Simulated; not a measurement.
# Al(111) / 5.25 Å vacuum / Al(111): a missing point of the current-voltage curve

Four biases are known. What current density flows at 1.5 V?

**Method.** Plane waves with PAW datasets, PBE; a slab with two metal leads whose outer parts are reservoirs, with density and current solved under bias (Landauer, 300 K). Both electrodes are alike, so the curve is odd in V.

The runs, with one result withheld:

```
bias (V)  drop between the leads' cuts (V)  current density (A/m²)
     0.3                             0.290               1.53×10¹³
     0.6                             0.582               3.14×10¹³
       1                             0.971               5.28×10¹³
     1.5                              1.46                       ?
       2                              1.95               1.06×10¹⁴
```

Worked fit:

An odd curve starts as J = aV + bV³. Least squares on the four rows gives a = 5.24×10¹³ A/(m² V) and b = 1.29×10¹¹ A/(m² V³), so at 1.5 V: 5.24×10¹³ × 1.5 + 1.29×10¹¹ × 3.375. Predicted: 7.91×10¹³ A/m².

**The withheld run.**

7.95×10¹³ A/m², so the prediction is 0.56 % too low. The fit misses the rows shown by up to 2.9 %, and the cubic term makes 0.98 % of the current at 2 V, too little against the scatter to be read.

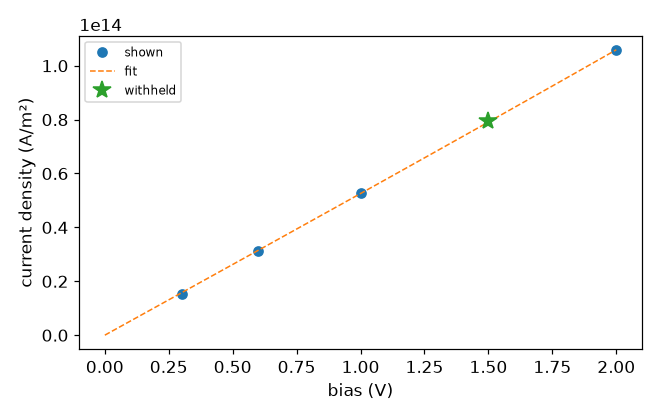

Current density against bias.

**Limits.** On every other k-point the currents of these runs, at any bias, move by up to 2.3 %. Atoms are frozen on ideal sites at every bias.

Run time: 4.1 min on 8 threads of Arm Neoverse V1, shared host (SCF and current under bias, PBE, Al, 22 atoms, k-mesh 8×8×1, cutoff 420 eV).

[Logs are printed without paths, hosts, clocks, repeated set-up lines and the standing remarks that a program may print on its own settings, such as how far it seeks lower states.]
